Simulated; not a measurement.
# TaAs3: one candidate structure

Aim: relax TaAs3 from this start, Cu3Au (L1_2) type (Pm-3m, No. 221), and see where it ends.

Computed with an electronic-structure code (DFT PBE, scalar-relativistic, plane waves, PAW, unless a step's input says otherwise).

1 further run of the same task is left out (it didn't finish).

## 1. The starting structure

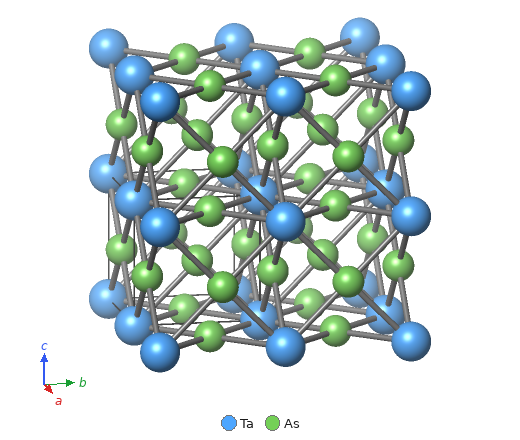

Start, viewed slightly off an axis; tantalum blue, arsenic green. 2×2×2 cells are drawn. Atoms on the faces are drawn again on the opposite ones.

Coordinates:

```xyz
4
Lattice="4.2596 0.0000 0.0000 0.0000 4.2596 0.0000 0.0000 0.0000 4.2596" Properties=species:S:1:pos:R:3 pbc="T T T"
Ta    0.0000    0.0000    0.0000
As    0.0000    2.1298    2.1298
As    2.1298    0.0000    2.1298
As    2.1298    2.1298    0.0000
```

This is candidate A: Cu3Au (L1_2) type (Pm-3m, No. 221).

## 2. Quick check of gap, pressure and forces (candidate A)

input.yaml

```yaml
crystal:
  lattice:
    - [4.2595802583, 0.0, 0.0]
    - [0.0, 4.2595802583, 0.0]
    - [0.0, 0.0, 4.2595802583]
  atoms:
    - { symbol: Ta, position: [0.0, 0.0, 0.0] }
    - { symbol: As, position: [0.0, 0.5, 0.5] }
    - { symbol: As, position: [0.5, 0.0, 0.5] }
    - { symbol: As, position: [0.5, 0.5, 0.0] }
basis:
  ecutwfc: 420
kpoints:
  mp_grid: { grid: [4, 4, 4] }
hamiltonian:
  xc: pbe
scf:
  occupations: { method: gaussian, width: 0.1 }
  lower_state_search: "off"
output:
  forces: true
  stress: true
  eigenvalues: true
```

Run with:

```
dft run input.yaml --threads 1 --pin off --max-ram 2560MiB --backend cpu --events-out ev --progress --plain --runs-dir out
```

Standard output (excerpt; [...] marks lines left out):

```text
[...]
SCF converged after 7 iterations
Free energy (F): -24498.641527 eV
[...]
E sigma→0 (E₀):  -24498.624905 eV
Entropy (-TS):   -0.033243 eV (-8.311 meV/atom)
Fermi energy:    14.029120 eV
[...]
--- Forces (eV/Å), atoms counted from 1 ---
  atom   1  Ta    -0.00000000     0.00000000    -0.00000000
  atom   2  As     0.00000000     0.00000000     0.00000000
  atom   3  As    -0.00000000    -0.00000000     0.00000000
  atom   4  As     0.00000000    -0.00000000    -0.00000000
[...]
--- Stress (GPa, compression-positive) ---
       -5.810228      -0.000000       0.000000
       -0.000000      -5.810228       0.000000
        0.000000       0.000000      -5.810228
  P = ⅓ Tr σ = -5.8102 GPa (-58.102 kbar)
--- Band table (eV; the first three rows and the last of 10) ---
[...]
```

It took 1.8 s on 1 thread of Arm Neoverse V2, shared host; peak memory 0.32 GiB.

Read-out: pressure -5.8 GPa, largest force 0.00 eV/Å, gap on this mesh none (metal). With stress or forces this large, a rough relaxation on a coarse mesh goes ahead of the careful one.

## 3. A loose first relaxation (candidate A)

Edit input.yaml of step 2 so:

```diff
@@ -23 +23,6 @@
   eigenvalues: true
+relax:
+  adjacent_minimum: "off"
+  f_tol: 0.04
+  max_steps: 70
+  cell: { stress_tol: 0.4 }
```

Run with:

```
dft run input.yaml --threads 1 --pin off --max-ram 2560MiB --backend cpu --events-out ev --progress --plain --runs-dir out
```

Standard output:

```text
Warning: RAYON_NUM_THREADS=1 ignored (pool sized by the plan → 1); use --threads N
Engine: dft, aarch64-unknown-linux-gnu
Pseudopotentials: kind: paw
Pseudopotential: Ta, paw, valence charge 13, recommended cutoff 420 eV (normal), Ta.paw
Pseudopotential: As, paw, valence charge 15, recommended cutoff 420 eV (normal), As.paw
Functional definition: PBE
  parameter kappa = 0.804
  parameter beta = 0.06672455060314922
  exchange = pbe_x(kappa = kappa, mu = beta*pi^2/3)
  correlation = pbe_c(beta = beta)
Crystal: 4 atoms, lattice volume = 77.286 Å³
Basis set: ecut = 420 eV, 1503 PW (Γ), exchange–correlation on 60×60×60 points (8 copies of the dense FFT grid, shifted against one another)
Bands: 35, of which v1, the nominal top of the filled ones, is band 29 counted from 1 (28 counted from 0)
Symmetry: 48 space group operations
Space group: Pm-3m (ITA 221), of the structure as read, at distance tolerance 4.3e-5 Å
k-points: 10 of 64
Non-local potential: Ta, projectors of the file, l = 0: 3, l = 1: 2, l = 2: 2, l = 3: 1
Non-local potential: As, projectors of the file, l = 0: 2, l = 1: 2, l = 2: 3, l = 3: 1
PAW form: soft (Blöchl's): semilocal exchange-correlation on the pseudo side does not see the compensation charge
PAW one-centre angular grid: Ta, 590 points (default); XC on 64 Gauss nodes
PAW one-centre angular grid: As, 590 points (default); XC on 64 Gauss nodes
Initial density: superposition of atomic densities (neutral atoms: chi_scale 0, normalization atom), corrected by the library's trained network
Initial wavefunctions: pseudopotential atomic-orbital guess
Functional: x = pbe(κ = 0.804, μ = 0.2195149727645171), c = pbe(β = 0.06672455060314922)
SCF iter   1: F=—  HF=-24498.657709 eV  |F-HF|=—  |Δ(HF+E_count)|=         —  Δρ=7.50e-3  dr2=1.12e-1  ethr=1.77e-3  ⟨swp⟩=5.6  Hψ=1265  notcnv=0
preconditioner: auto → Kerker (q_TF=auto, 2.601 Å⁻¹)  [metal: Δε(μ)=0.027 eV  Ē_g=7.242 eV  σ=0.100 eV  W_gap=0.15  n_scr=26 (ndim 8)  ℏωp=18.9 eV  f_vac=0.000  D(μ)=6.50/eV (n_scr^D=80)]
SCF iter   2: F=—  HF=-24498.641446 eV  |F-HF|=—  |Δ(HF+E_count)|=   1.63e-2  Δρ=2.22e-3  dr2=5.62e-3  ethr=1.93e-4  ⟨swp⟩=1.7  Hψ=444  notcnv=0
SCF iter   3: F=—  HF=-24498.641328 eV  |F-HF|=—  |Δ(HF+E_count)|=   1.18e-4  Δρ=1.04e-3  dr2=6.78e-4  ethr=9.68e-6  ⟨swp⟩=1.8  Hψ=372  notcnv=0  defer=1
SCF iter   4: F=—  HF=-24498.641469 eV  |F-HF|=—  |Δ(HF+E_count)|=   1.41e-4  Δρ=2.35e-4  dr2=3.79e-5  ethr=1.17e-6  ⟨swp⟩=2.9  Hψ=625  notcnv=0  defer=1
SCF iter   5: F=—  HF=-24498.641526 eV  |F-HF|=—  |Δ(HF+E_count)|=   5.67e-5  Δρ=8.56e-5  dr2=4.97e-6  ethr=6.54e-8  ⟨swp⟩=2.0  Hψ=589  notcnv=0  defer=1
SCF iter   6: F=—  HF=-24498.641527 eV  |F-HF|=—  |Δ(HF+E_count)|=   9.40e-7  Δρ=2.00e-5  dr2=3.52e-7  ethr=8.57e-9  ⟨swp⟩=2.0  Hψ=621  notcnv=0  defer=1
SCF iter   7: F=-24498.641527 eV  HF=-24498.641527 eV  |F-HF|=9.31e-9  |Δ(HF+E_count)|=   1.87e-8  Δρ=3.94e-6  dr2=2.16e-8  ethr=1.72e-10  ⟨swp⟩=6.7  Hψ=1335  notcnv=0
SCF 1 converged in 7 iterations: F = -24498.641527 eV  dr2 = 2.16e-8
relax step   1: F+E_penalty+E_count = -24498.64152674 eV  Δ(F+E_penalty+E_count) = +0.000e0 eV  max|allowed force component| = 3.550e-30 eV/Å  Δτ_max = 0.0000 Å  P = -5.810 GPa  Ω = 77.286 Å³  (7 SCF iters, dr2 threshold 1.00e-7 eV, accepted)
Crystal: 4 atoms, lattice volume = 67.445 Å³
Basis set: ecut = 420 eV, 1357 PW (Γ), exchange–correlation on 60×60×60 points (8 copies of the dense FFT grid, shifted against one another)
Initial density: handed on by an earlier stage of this run
Initial wavefunctions: those handed on with the density
iter 1 solved again at ethr=3.53e-4 eV; its pass at ethr=3.10e-3 eV (dr2=2.05e-1 eV) is discarded
SCF iter   1: F=—  HF=-24498.620417 eV  |F-HF|=—  |Δ(HF+E_count)|=         —  Δρ=1.03e-2  dr2=2.02e-1  ethr=3.53e-4  ⟨swp⟩=1.0  Hψ=1655  notcnv=0
preconditioner: auto → Kerker (q_TF=auto, 2.661 Å⁻¹)  [metal: Δε(μ)=0.047 eV  Ē_g=7.947 eV  σ=0.100 eV  W_gap=0.25  n_scr=18 (ndim 8)  ℏωp=20.2 eV  f_vac=0.000  D(μ)=5.01/eV (n_scr^D=56)]
SCF iter   2: F=—  HF=-24498.588469 eV  |F-HF|=—  |Δ(HF+E_count)|=   3.19e-2  Δρ=4.01e-3  dr2=2.98e-2  ethr=3.47e-4  ⟨swp⟩=2.0  Hψ=428  notcnv=0
SCF iter   3: F=—  HF=-24498.582343 eV  |F-HF|=—  |Δ(HF+E_count)|=   6.13e-3  Δρ=1.66e-3  dr2=3.63e-3  ethr=5.13e-5  ⟨swp⟩=1.7  Hψ=403  notcnv=0
SCF iter   4: F=—  HF=-24498.581369 eV  |F-HF|=—  |Δ(HF+E_count)|=   9.75e-4  Δρ=4.88e-4  dr2=2.91e-4  ethr=6.25e-6  ⟨swp⟩=2.5  Hψ=612  notcnv=0
SCF iter   5: F=—  HF=-24498.581133 eV  |F-HF|=—  |Δ(HF+E_count)|=   2.35e-4  Δρ=2.24e-4  dr2=4.59e-5  ethr=5.01e-7  ⟨swp⟩=2.0  Hψ=637  notcnv=0
SCF iter   6: F=—  HF=-24498.581125 eV  |F-HF|=—  |Δ(HF+E_count)|=   8.06e-6  Δρ=6.00e-5  dr2=2.06e-6  ethr=7.91e-8  ⟨swp⟩=2.0  Hψ=423  notcnv=0
SCF iter   7: F=-24498.581125 eV  HF=-24498.581125 eV  |F-HF|=1.02e-8  |Δ(HF+E_count)|=   2.19e-7  Δρ=9.71e-6  dr2=5.43e-8  ethr=6.90e-10  ⟨swp⟩=6.0  Hψ=1432  notcnv=0
SCF 2 converged in 7 iterations: F = -24498.581125 eV  dr2 = 5.43e-8
relax step   2: F+E_penalty+E_count = -24498.58112537 eV  Δ(F+E_penalty+E_count) = +6.040e-2 eV  max|allowed force component| = 3.747e-30 eV/Å  Δτ_max = 0.0000 Å  P = +9.718 GPa  Ω = 67.445 Å³  energy of the carried Pulay correction = +1.899e-3 eV  (7 SCF iters, dr2 threshold 4.00e-7 eV, rejected (line search))
Crystal: 4 atoms, lattice volume = 73.285 Å³
Basis set: ecut = 420 eV, 1365 PW (Γ), exchange–correlation on 60×60×60 points (8 copies of the dense FFT grid, shifted against one another)
iter 1 solved again at ethr=2.33e-4 eV; its pass at ethr=3.10e-3 eV (dr2=1.35e-1 eV) is discarded
SCF iter   1: F=—  HF=-24498.749403 eV  |F-HF|=—  |Δ(HF+E_count)|=         —  Δρ=7.76e-3  dr2=1.33e-1  ethr=2.33e-4  ⟨swp⟩=1.0  Hψ=1639  notcnv=0
preconditioner: auto → Kerker (q_TF=auto, 2.624 Å⁻¹)  [metal: Δε(μ)=0.011 eV  Ē_g=7.620 eV  σ=0.100 eV  W_gap=0.06  n_scr=26 (ndim 8)  ℏωp=19.4 eV  f_vac=0.000  D(μ)=5.79/eV (n_scr^D=80)]
SCF iter   2: F=—  HF=-24498.736232 eV  |F-HF|=—  |Δ(HF+E_count)|=   1.32e-2  Δρ=4.46e-3  dr2=4.59e-2  ethr=2.29e-4  ⟨swp⟩=1.0  Hψ=350  notcnv=0
SCF iter   3: F=—  HF=-24498.728447 eV  |F-HF|=—  |Δ(HF+E_count)|=   7.78e-3  Δρ=6.90e-4  dr2=9.74e-4  ethr=7.92e-5  ⟨swp⟩=1.9  Hψ=402  notcnv=0
SCF iter   4: F=—  HF=-24498.728217 eV  |F-HF|=—  |Δ(HF+E_count)|=   2.30e-4  Δρ=2.51e-4  dr2=7.88e-5  ethr=1.68e-6  ⟨swp⟩=2.1  Hψ=624  notcnv=0
SCF iter   5: F=—  HF=-24498.728161 eV  |F-HF|=—  |Δ(HF+E_count)|=   5.66e-5  Δρ=1.35e-4  dr2=1.92e-5  ethr=1.36e-7  ⟨swp⟩=2.0  Hψ=622  notcnv=0
SCF iter   6: F=—  HF=-24498.728200 eV  |F-HF|=—  |Δ(HF+E_count)|=   3.93e-5  Δρ=3.37e-5  dr2=8.43e-7  ethr=3.30e-8  ⟨swp⟩=2.0  Hψ=450  notcnv=0
SCF iter   7: F=—  HF=-24498.728199 eV  |F-HF|=—  |Δ(HF+E_count)|=   1.49e-6  Δρ=6.41e-6  dr2=2.96e-8  ethr=1.45e-9  ⟨swp⟩=2.1  Hψ=426  notcnv=0
SCF iter   8: F=-24498.728199 eV  HF=-24498.728199 eV  |F-HF|=1.75e-10  |Δ(HF+E_count)|=   1.20e-8  Δρ=1.14e-6  dr2=7.46e-10  ethr=4.41e-12  ⟨swp⟩=4.5  Hψ=1207  notcnv=0
the search or the solves at the SCF's close seem to have found levels that the self-consistency loop had missed (the run counts 1). By its estimate they hold under 1e-12 electrons; where the run keeps them, the occupations were computed again with them
SCF 3 converged in 8 iterations: F = -24498.728199 eV  dr2 = 7.46e-10
relax step   3: F+E_penalty+E_count = -24498.72819868 eV  Δ(F+E_penalty+E_count) = -8.667e-2 eV  max|allowed force component| = 1.183e-30 eV/Å  Δτ_max = 0.0000 Å  P = -0.821 GPa  Ω = 73.285 Å³  energy of the carried Pulay correction = +7.419e-4 eV  (8 SCF iters, accepted)
Crystal: 4 atoms, lattice volume = 72.748 Å³
iter 1 solved again at ethr=1.34e-6 eV; its pass at ethr=3.10e-3 eV (dr2=7.76e-4 eV) is discarded
SCF iter   1: F=—  HF=-24498.729831 eV  |F-HF|=—  |Δ(HF+E_count)|=         —  Δρ=6.05e-4  dr2=7.90e-4  ethr=1.34e-6  ⟨swp⟩=2.2  Hψ=1515  notcnv=0
preconditioner: auto → Kerker (q_TF=auto, 2.627 Å⁻¹)  [metal: Δε(μ)=0.042 eV  Ē_g=7.604 eV  σ=0.100 eV  W_gap=0.23  n_scr=26 (ndim 8)  ℏωp=19.5 eV  f_vac=0.000  D(μ)=5.88/eV (n_scr^D=80)]
SCF iter   2: F=—  HF=-24498.729716 eV  |F-HF|=—  |Δ(HF+E_count)|=   1.15e-4  Δρ=2.01e-4  dr2=7.68e-5  ethr=1.34e-6  ⟨swp⟩=1.8  Hψ=397  notcnv=0
SCF iter   3: F=—  HF=-24498.729744 eV  |F-HF|=—  |Δ(HF+E_count)|=   2.80e-5  Δρ=1.02e-4  dr2=1.55e-5  ethr=1.32e-7  ⟨swp⟩=1.7  Hψ=378  notcnv=0
SCF iter   4: F=—  HF=-24498.729740 eV  |F-HF|=—  |Δ(HF+E_count)|=   3.87e-6  Δρ=3.01e-5  dr2=1.23e-6  ethr=2.67e-8  ⟨swp⟩=2.8  Hψ=670  notcnv=0
SCF iter   5: F=-24498.729739 eV  HF=-24498.729739 eV  |F-HF|=5.24e-8  |Δ(HF+E_count)|=   9.54e-7  Δρ=1.42e-5  dr2=2.00e-7  ethr=6.90e-10  ⟨swp⟩=5.5  Hψ=1449  notcnv=0
SCF 4 converged in 5 iterations: F = -24498.729739 eV  dr2 = 2.00e-7
relax step   4: F+E_penalty+E_count = -24498.72973944 eV  Δ(F+E_penalty+E_count) = -1.541e-3 eV  max|allowed force component| = 3.090e-30 eV/Å  Δτ_max = 0.0000 Å  P = -0.031 GPa  Ω = 72.748 Å³  energy of the carried Pulay correction = +8.446e-4 eV  (5 SCF iters, dr2 threshold 4.00e-7 eV, accepted)
Initial wavefunctions: pseudopotential atomic-orbital guess (no wavefunctions were taken with the density)
iter 1 solved again at ethr=1.10e-8 eV; its pass at ethr=3.10e-3 eV (dr2=6.37e-6 eV) is discarded
SCF iter   1: F=—  HF=-24498.728944 eV  |F-HF|=—  |Δ(HF+E_count)|=         —  Δρ=5.44e-5  dr2=4.86e-7  ethr=1.10e-8  ⟨swp⟩=3.6  Hψ=2323  notcnv=0
preconditioner: auto → Kerker (q_TF=auto, 2.627 Å⁻¹)  [metal: Δε(μ)=0.045 eV  Ē_g=7.608 eV  σ=0.100 eV  W_gap=0.25  n_scr=26 (ndim 8)  ℏωp=19.5 eV  f_vac=0.000  D(μ)=5.87/eV (n_scr^D=80)]
SCF iter   2: F=—  HF=-24498.728979 eV  |F-HF|=—  |Δ(HF+E_count)|=   3.57e-5  Δρ=3.35e-5  dr2=3.47e-7  ethr=8.37e-10  ⟨swp⟩=2.0  Hψ=628  notcnv=0
SCF iter   3: F=—  HF=-24498.728980 eV  |F-HF|=—  |Δ(HF+E_count)|=   1.28e-7  Δρ=1.48e-5  dr2=8.19e-8  ethr=5.99e-10  ⟨swp⟩=1.4  Hψ=363  notcnv=0
SCF iter   4: F=—  HF=-24498.728980 eV  |F-HF|=—  |Δ(HF+E_count)|=   1.90e-9  Δρ=3.11e-6  dr2=1.19e-8  ethr=1.41e-10  ⟨swp⟩=2.2  Hψ=503  notcnv=0
SCF iter   5: F=-24498.728980 eV  HF=-24498.728980 eV  |F-HF|=9.42e-10  |Δ(HF+E_count)|=   1.11e-9  Δρ=1.09e-6  dr2=1.53e-9  ethr=4.41e-12  ⟨swp⟩=2.9  Hψ=1224  notcnv=0
SCF 5 converged in 5 iterations: F = -24498.728980 eV  dr2 = 1.53e-9
relax step   5: F+E_penalty+E_count = -24498.72897957 eV  Δ(F+E_penalty+E_count) = +7.599e-4 eV  max|allowed force component| = 4.930e-31 eV/Å  Δτ_max = 0.0000 Å  P = -0.039 GPa  Ω = 72.748 Å³  stress off target by 3.91e-2 GPa  SCF on the basis re-selected at this cell (its energy is not comparable with the rows above)  (5 SCF iters)
basis re-selected at this cell: Δ(F+E_penalty+E_count) = +7.599e-4 eV, ΔP = -0.008 GPa vs the last step (what re-selecting the basis moved, of the pressure what is left beyond the Pulay correction that the steps carried, after the strain that the cell walked since its last selection, with what the two solves' SCF thresholds leave and, on support functions, any second-order correction that the steps lacked; it is no measure of the basis error at this ecutwfc). This SCF's stress stands 3.91e-2 GPa from its target on what of the cell is left free (relax.cell.stress_tol is 4.00e-1 GPa) and its largest allowed force component is 4.93e-31 eV/Å (relax.f_tol is 4.00e-2 eV/Å): within both
SCF converged after 5 iterations
Free energy (F): -24498.728980 eV
Harris-Foulkes:  -24498.728980 eV  (|F-HF|=9.42e-10)
Internal energy: -24498.699620 eV  (E = F + TS)
E sigma→0 (E₀):  -24498.714300 eV
Entropy (-TS):   -0.029359 eV (-7.340 meV/atom)
Fermi energy:    15.164047 eV
--- Per-component energies (eV) ---
  E_band       = -672.452716
  E_kinetic    = 673.184688
  E_local      = -4819.036542  (includes V_loc(G=0)·N_el)
  E_nonlocal   = -1998.172567
  E_hartree    = 2663.319424
  E_xc         = -456.701706
  E_vxc        = -442.580377  (∫ρ·V_xc dr)
  E_paw        = -13899.375460  (= ΣΔE_a)
  E_vpaw       = 587.512859  (= ΣTr[D̂ρ^β])
  E_aug_tail   = 0.000207  (compensation charges beyond the density's cutoff)
  E_ewald      = -6661.917663
  E_smearing   = -0.029359  (= −TS)
  E_closure    = -0.000000  (closes the sum)
  Σ components = -24498.728980   (vs F -24498.728980, Δ=0.00e0)
--- Forces (eV/Å), atoms counted from 1 ---
  atom   1  Ta    -0.00000000    -0.00000000    -0.00000000
  atom   2  As    -0.00000000     0.00000000     0.00000000
  atom   3  As    -0.00000000     0.00000000    -0.00000000
  atom   4  As     0.00000000     0.00000000    -0.00000000
  max |Σ_I F_I| component: 7.89e-31 eV/Å
--- Stress (GPa, compression-positive) ---
       -0.039114       0.000000      -0.000000
        0.000000      -0.039114      -0.000000
       -0.000000      -0.000000      -0.039114
  P = ⅓ Tr σ = -0.0391 GPa (-0.391 kbar)
--- Band table (eV; the first three rows and the last of 10) ---
  k-point 0: bands = ["-53.7933", "-21.1215", "-21.1082", "-21.1082", "-21.1082", "-21.0862", "-21.0862", "-21.0463", "-21.0463", "-21.0463", "-21.0303", "-21.0303", "-21.0219", "-21.0219", "-21.0219", "-20.9961", "-20.2529", "-20.2529", "-20.2529", "0.1031", "5.8599", "5.8599", "9.9075", "9.9075", "9.9075", "14.6633", "14.6633", "14.6633", "14.8017", "14.9979", "14.9979", "15.2659", "15.2659", "15.2659", "18.3382"]
  k-point 1: bands = ["-53.7932", "-21.1191", "-21.1078", "-21.0996", "-21.0996", "-21.0912", "-21.0860", "-21.0556", "-21.0556", "-21.0463", "-21.0304", "-21.0269", "-21.0269", "-21.0259", "-21.0223", "-21.0002", "-20.2578", "-20.2461", "-20.2461", "0.6119", "4.4240", "6.1274", "10.0344", "10.0344", "10.8848", "12.2638", "13.3181", "13.3181", "14.7710", "15.1858", "16.4615", "16.8269", "16.8269", "16.8570", "17.9120"]
  k-point 2: bands = ["-53.7931", "-21.1158", "-21.1074", "-21.0972", "-21.0859", "-21.0790", "-21.0790", "-21.0772", "-21.0772", "-21.0463", "-21.0316", "-21.0316", "-21.0304", "-21.0227", "-21.0189", "-21.0069", "-20.2626", "-20.2394", "-20.2394", "1.6882", "2.6925", "6.4661", "10.1536", "10.1536", "11.0062", "12.3440", "12.8710", "12.8710", "14.0234", "14.8870", "15.8556", "16.0348", "16.0348", "19.7751", "19.9641"]
  k-point 9: bands = ["-53.7927", "-21.1039", "-21.1039", "-21.1039", "-21.0775", "-21.0775", "-21.0775", "-21.0775", "-21.0775", "-21.0775", "-21.0369", "-21.0158", "-21.0158", "-21.0103", "-21.0103", "-21.0103", "-20.2656", "-20.2656", "-20.2656", "3.8530", "3.8530", "3.8530", "7.8306", "9.2335", "9.2335", "9.2335", "13.7051", "15.9126", "15.9126", "16.5428", "16.5428", "16.5428", "19.0584", "19.0584", "19.0584"]
--- Relaxed structure (4 steps of the walk, 3 accepted, 1 SCFs on fresh bases) ---
  F+E_penalty+E_count = -24498.72897957 eV   max|allowed force component| = 4.930e-31 eV/Å   (the final SCF, on the basis selected at the relaxed cell)
  cell:  # Å, volume = 72.7475 Å³
    - [4.174515012989792, -1.6049416203226964e-34, 3.2098832406453924e-35]
    - [-1.6049416203226964e-34, 4.174515012989792, -6.419766481290786e-35]
    - [3.2098832406453924e-35, -6.419766481290786e-35, 4.174515012989792]
  atoms:
    - { symbol: Ta, position: [-8.490106108511417e-48, -5.889864702790736e-49, 1.2047450528435593e-49] }
    - { symbol: As, position: [4.143453491820426e-48, 0.5, 0.5] }
    - { symbol: As, position: [0.5, 4.810976478165952e-50, 0.5] }
    - { symbol: As, position: [0.5, 0.5, 1.1960622077662576e-49] }
```

Run time: 9.3 s. Hardware: 1 thread of Arm Neoverse V2, shared host; peak memory 0.34 GiB.

Step by step:

```
step  energy from step 1 (eV/cell)  largest force component (eV/Å)  pressure (GPa)  volume (Å³)
   1                        0.0000                          0.0000           -5.81        77.29
   2                        0.0604                          0.0000            9.72        67.44
   3                       -0.0867                          0.0000           -0.82        73.29
   4                       -0.0882                          0.0000           -0.03        72.75
   5                       -0.0875                          0.0000           -0.04        72.75
```

Step 1 is the start. Step 5 repeats the geometry before it on a plane-wave basis chosen anew for that cell, so its energy need not be comparable with the rows above. Step 2 was tried and not accepted.

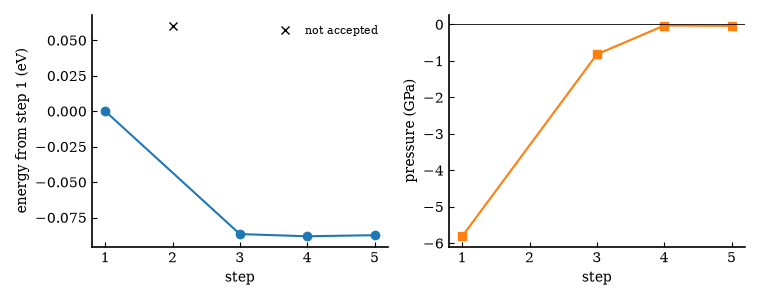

Energy and pressure along the relaxation.

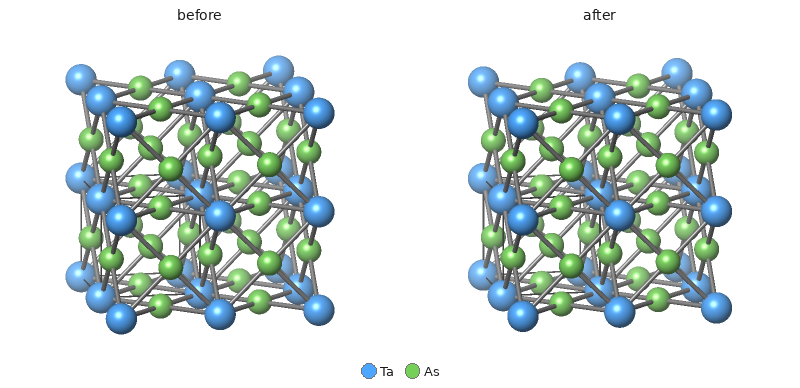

Before and after, at one scale.

|  | before | after | change |
| --- | --- | --- | --- |
| a (Å) | 4.260 | 4.175 | -2.0 % |
| b (Å) | 4.260 | 4.175 | -2.0 % |
| c (Å) | 4.260 | 4.175 | -2.0 % |
| volume (Å³/atom) | 19.32 | 18.19 | -5.9 % |
| shortest distance (Å) | 3.012 | 2.952 | -2.0 % |
| space group (0.01 Å) | Pm-3m | Pm-3m | same |

Forces and stress were held to the start's 48 operations: a distortion of lower symmetry was not tested.

[end of part 1 of 2]
